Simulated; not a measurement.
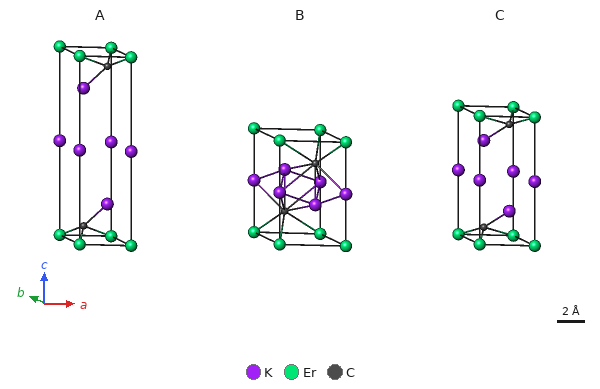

3 geometries from one relaxation of solid K$_{3}$ErC$_{2}$ (a generated structure, set up in P-3m1) (coarse preliminary run), in shuffled order. Style: ball-and-stick. Shown: the cell of the calculation, slightly off an axis.

All numbers below come from an electronic-structure code, DFT PBE, scalar-relativistic, plane waves, PAW; 4f electrons in the core of a trivalent norm-conserving potential. Settings: plane-wave cutoff 770 eV; k-point mesh 6 × 6 × 2; occupations gaussian; smearing width 0.1 eV; no spin polarisation; cell and atoms relaxed; force threshold 0.04 eV/Å; at most 70 steps.

Question: Put them in the order of the run, from the start to the converged end.

Answer: B, C, A. They are steps 0, 10, 24, at +5.870 eV per cell of the calculation, +1.394 eV per cell of the calculation relative to the last. The largest moves relative to the cell, 2.63 Å, are those of C atoms. By element the largest moves are C 2.63 Å, K 2.18 Å. Er stays in place. Cell: a = b 5.047 → 3.922 Å (−22.3 %), c 8.009 → 14.534 Å (+81.5 %). Volume +9.6 %. Some distances before and after: C–K 3.204 → 10.623 Å, C–K 3.545 → 6.688 Å, K–K 3.146 → 4.886 Å, C–Er 3.526 → 2.465 Å. Bonds break, among them: C–K (3.20 → 10.62 Å), K–K (3.15 → 4.89 Å). Bond angles that change, for instance: K–C–K 112.7° → 81.7°, C–K–C 112.7° → 81.7°. The space group stays P-3m1 (No. 164). The energy falls by 5.870 eV per cell of the calculation in 22 accepted moves (24 points after the start). Largest force component: 0.89 eV/Å at the start, 0.022 eV/Å at the end. Pressure: −5.22 GPa at the start and −0.01 GPa at the end. At 2 points the geometry stayed and the basis and grid were re-selected for the new cell (energy shift of 0.323 eV per cell of the calculation at most each time). Cost: 9.4 min on 1 thread of Intel(R) Xeon(R) Processor @ 2.50GHz (Skylake/Cascade Lake), on a shared host, peak memory 0.63 GiB.

Limits of the set-up: the k-point mesh is coarse for a cell with partly filled bands.
